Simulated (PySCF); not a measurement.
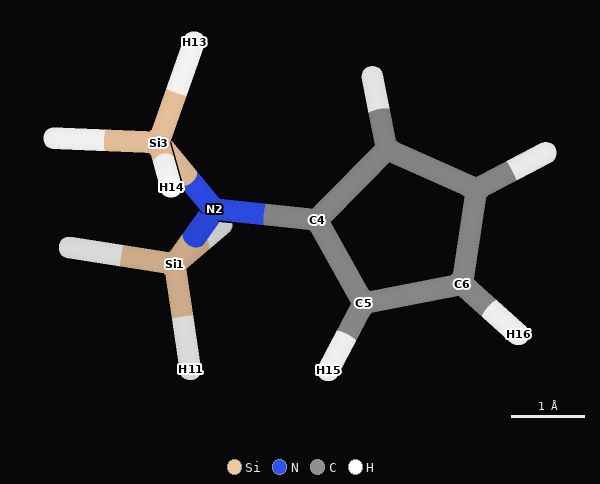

Fig. 1: The structure as given in the input (stick view, seen at a tilt; atoms are numbered from 1 in the order of the input). Bond lengths as drawn: C–C 1.39 to 1.40 Å, C–H 1.08 Å, C–N 1.45 Å, H–Si 1.47 to 1.48 Å and N–Si 1.71 Å.

## Run report: C$_{5}$H$_{10}$NSi$_{2}$ (charge −1), NMR shielding calculation

C$_{5}$H$_{10}$NSi$_{2}$, charge −1, computed with GIAO PBE0/pcSseg-1 NMR shielding, non-relativistic, gas phase (PySCF 2.14.0).

The geometry comes from this level: GFN2-xTB. Figures and captions count atoms from 1; the log counts them from 0 in places.

## The input
```
{"job": {"kind": "nmr", "xc": "PBE0", "basis": "pcSseg-1"}, "charge": -1, "multiplicity": 1}
Si    -1.539681    -1.632783    -0.643486
N     -1.057290    -0.135696     0.031126
Si    -1.890103     1.184889     0.730447
C      0.377747     0.056597    -0.038583
C      1.321132    -0.546934     0.793255
C      2.580146    -0.109978     0.386529
C      2.412382     0.759760    -0.691364
C      1.048371     0.864857    -0.956941
H     -3.011312    -1.726975    -0.549642
H     -1.163157    -1.743250    -2.062120
H     -0.979377    -2.787805     0.078663
H     -3.329699     0.855185     0.761337
H     -1.745571     2.433449    -0.039642
H     -1.445349     1.442911     2.109972
H      1.101435    -1.227769     1.605634
H      3.525519    -0.400364     0.829768
H      3.206114     1.263930    -1.230138
H      0.579931     1.456295    -1.733138
```

The first line tells a small driver script what to run in PySCF; the rest is the geometry in Å.

Launched with:
```bash
OMP_NUM_THREADS=1 python <driver script> task.json out
```

## Log
```
coarse grid: 15944 points
cycle   1  E = -829.5349158586  dE =  1.159e+00  |g| = 6.687e-01  |ddm| = 4.057e+00
cycle   2  E = -829.4262991534  dE =  1.086e-01  |g| = 9.462e-01  |ddm| = 2.514e+00
cycle   3  E = -829.6636704874  dE = -2.374e-01  |g| = 8.591e-02  |ddm| = 1.666e+00
cycle   4  E = -829.6642657092  dE = -5.952e-04  |g| = 6.658e-02  |ddm| = 1.472e-01
cycle   5  E = -829.6653160307  dE = -1.050e-03  |g| = 1.248e-02  |ddm| = 8.305e-02
cycle   6  E = -829.6653543040  dE = -3.827e-05  |g| = 4.527e-03  |ddm| = 2.046e-02
cycle   7  E = -829.6653590297  dE = -4.726e-06  |g| = 5.412e-04  |ddm| = 3.943e-03
final grid: 144608 points
cycle   8  E = -829.7094896878  dE = -2.346e-05  |g| = 6.900e-03  |ddm| = 3.934e-02
cycle   9  E = -829.7094802898  dE =  9.398e-06  |g| = 9.234e-03  |ddm| = 2.076e-02
cycle  10  E = -829.7095023641  dE = -2.207e-05  |g| = 8.766e-04  |ddm| = 1.204e-02
cycle  11  E = -829.7095025264  dE = -1.623e-07  |g| = 3.405e-04  |ddm| = 1.270e-03
cycle  12  E = -829.7095025547  dE = -2.827e-08  |g| = 4.249e-05  |ddm| = 3.867e-04
cycle  13  E = -829.7095025550  dE = -2.890e-10  |g| = 2.407e-05  |ddm| = 7.015e-05
```

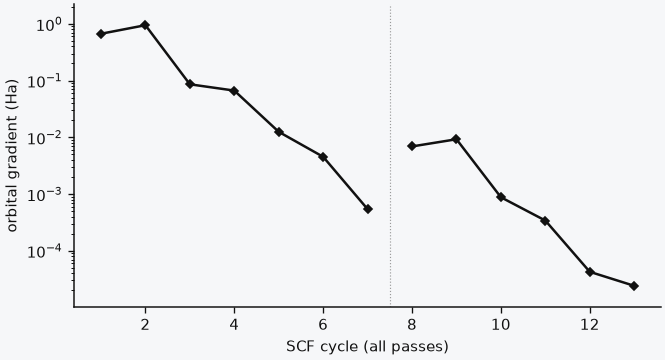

Fig. 2: Convergence of the self-consistent field: orbital gradient against the SCF cycle. The dotted line marks the change from a coarse to the final integration grid. The first 7 cycles use a coarse grid, the final grid takes over at cycle 8, and the field converges after 13 cycles in all.

```
converged SCF energy = -829.7095025550

GIAO shielding tensors (ppm)
atom      isotropic    diamagn.    paramagn.     s11        s22        s33       span
  0 Si     419.702     880.035    -460.333    342.716    414.322    502.067    159.350
  1 N      244.356     326.423     -82.068    203.009    226.178    303.881    100.872
  2 Si     419.522     880.066    -460.543    344.575    412.624    501.368    156.792
  3 C       66.983     249.727    -182.744      6.062     80.423    114.464    108.403
  4 C       87.176     248.090    -160.914     22.858     85.588    153.082    130.225
  5 C       84.888     254.633    -169.745      9.001     85.993    159.670    150.669
  6 C       84.927     254.639    -169.713      9.072     85.960    159.749    150.677
  7 C       87.409     248.229    -160.820     23.084     85.836    153.307    130.222
  8 H       26.515      30.029      -3.515     22.961     24.524     32.058      9.097
  9 H       27.196      29.609      -2.413     23.228     26.036     32.322      9.094
 10 H       26.868      29.794      -2.926     22.554     25.944     32.107      9.553
 11 H       26.541      30.025      -3.484     23.002     24.599     32.022      9.020
 12 H       26.866      29.786      -2.920     22.581     25.879     32.138      9.556
 13 H       27.202      29.637      -2.435     23.218     26.020     32.368      9.150
 14 H       26.154      33.275      -7.121     23.929     26.498     28.035      4.106
 15 H       26.274      32.083      -5.809     23.953     25.849     29.020      5.067
 16 H       26.269      32.060      -5.791     23.946     25.844     29.016      5.071
 17 H       26.145      33.277      -7.132     23.911     26.495     28.028      4.117
```

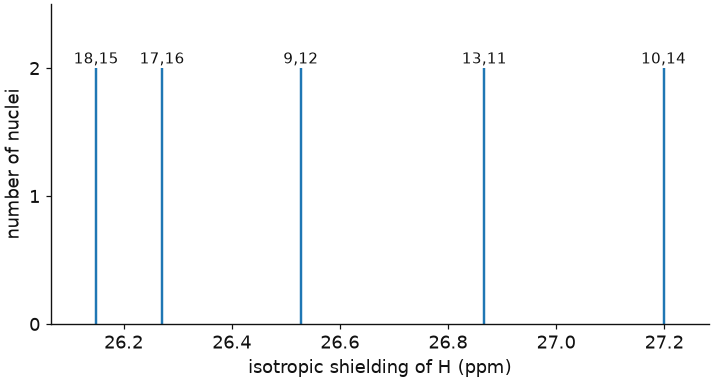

Fig. 3: Isotropic shieldings of the hydrogen nuclei in this fixed geometry, labelled by atom number; shielding grows to the right, so chemical shift grows to the left. The least shielded is H18 (26.1 ppm), the most shielded H14 (27.2 ppm).

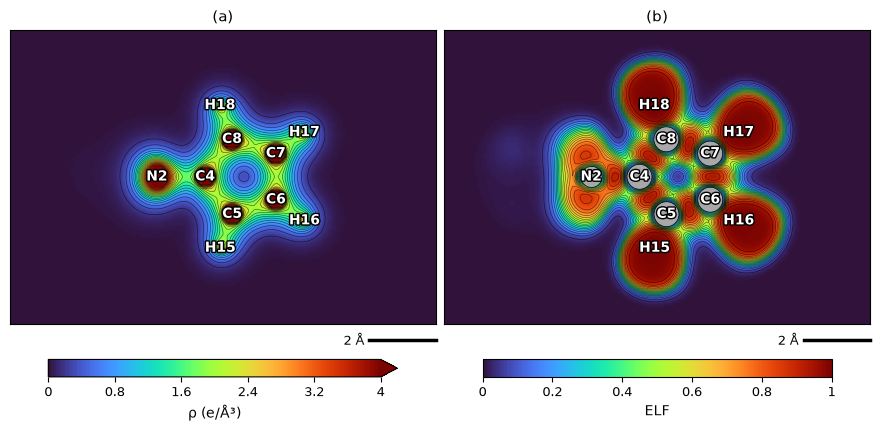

Fig. 4: (a) electron density; (b) electron localisation function on the plane of atoms C5, C6 and H16. Grey discs, where drawn, cover atomic cores.

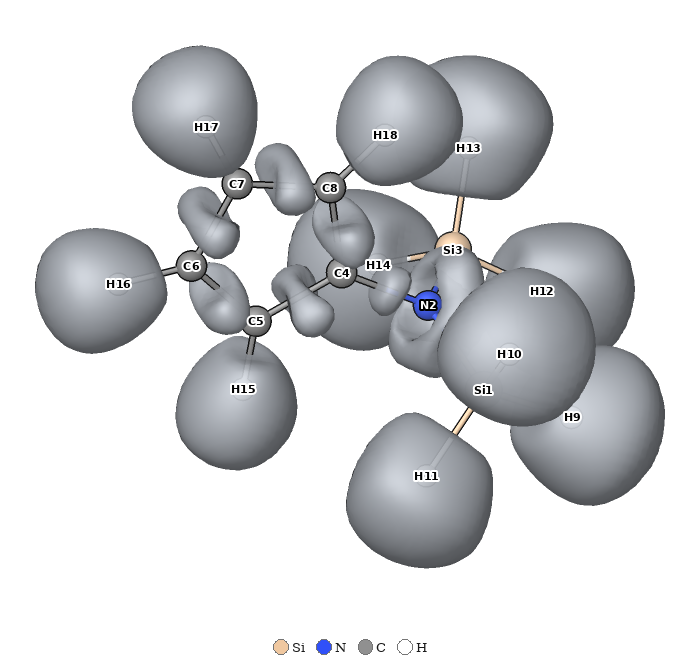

Fig. 5: Isosurface of the ELF at 0.8 (grey), seen at an oblique angle. Only the valence region is drawn (cores and ρ < 0.01 e/Å³ removed). Values along the shortest contacts: C–C (1.39 Å): the ELF peaks at about 0.95 between the atoms, as expected for localised, shared-pair bonding. C–N (1.45 Å): the ELF peaks at about 0.90 between the atoms (a covalent bond).

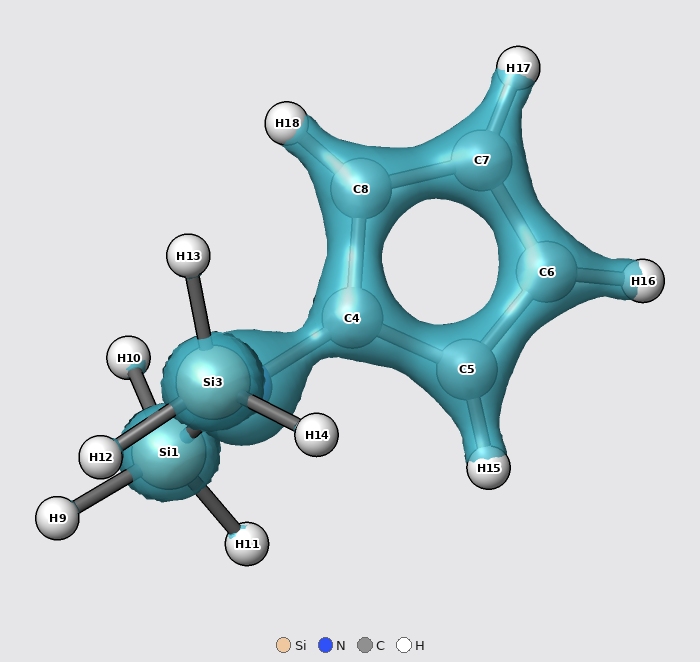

Fig. 6: Isosurface of the electron density at 1.5 e/Å³ (cyan), seen at an oblique angle. At this value the surface falls into nine separate pieces. It is pinched off along the Si–N (1.71 Å) contacts. On the grid the lowest density along these lines, outside the cores, is 2 e/Å³ (C–C, 1.39 Å), 1.7 e/Å³ (C–N, 1.45 Å), 0.94 e/Å³ (Si–N, 1.71 Å) and 1.8 e/Å³ (C–H, 1.08 Å).

## Key numbers

| quantity | value |
| --- | --- |
| outcome | converged |
| total energy | −829.709503 hartree |
| HOMO | −0.44 eV |
| LUMO | 4.11 eV |
| isotropic shielding, Si | 419.5 to 419.7 ppm |
| isotropic shielding, N | 244.4 ppm |
| isotropic shielding, C | 67.0 to 87.4 ppm |
| isotropic shielding, H | 26.1 to 27.2 ppm |
| hardware | 1 CPU thread, shared host |
| wall time | 41 s |
| peak memory | 1 GiB |

Hardware: one thread of AMD EPYC 7B13. The machine was shared with other jobs.
